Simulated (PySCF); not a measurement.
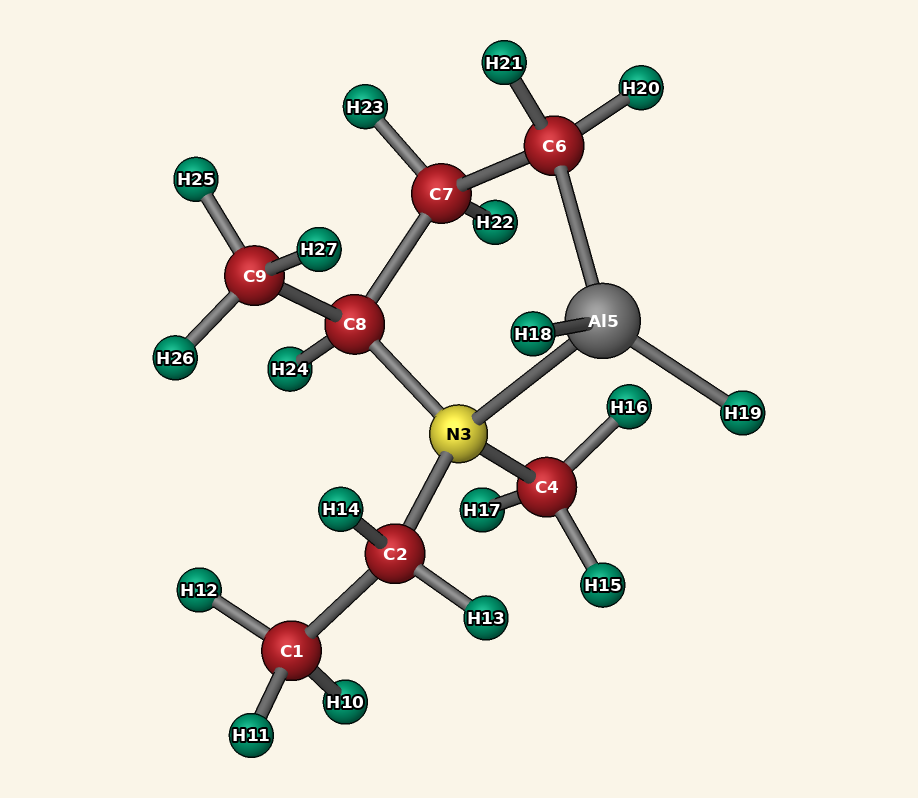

The questions are on isotropic NMR shieldings of the H atoms. The geometry was computed by an optimisation with GFN2-xTB. No frequency run is at hand to confirm it as a minimum. Level of theory: GIAO PBE0/pcSseg-1 NMR shielding, non-relativistic, gas phase (PySCF 2.14.0).

Give the isotropic NMR shieldings of the H atoms atom by atom.

```
atom  σ (ppm)
 H10    30.55
 H11    30.89
 H12    30.61
 H13    28.89
 H14    28.32
 H15    29.46
 H16    28.59
 H17    29.68
 H18    27.42
 H19    27.70
 H20    31.34
 H21    31.14
 H22    29.76
 H23    29.80
 H24    29.05
 H25    30.84
 H26    30.46
 H27    29.61
```

The geometry is semi-empirical. Around Al such bond lengths and angles can be off by a tenth of an ångström or more and by several degrees, and values that hang on the shape move with them.

The PBE0/pcSseg-1 NMR shielding run behind this (27 atoms in its input) took 64 s (wall time) on one thread of Arm Neoverse V1, with a peak memory of 1.2 GiB. The host was shared with other jobs.
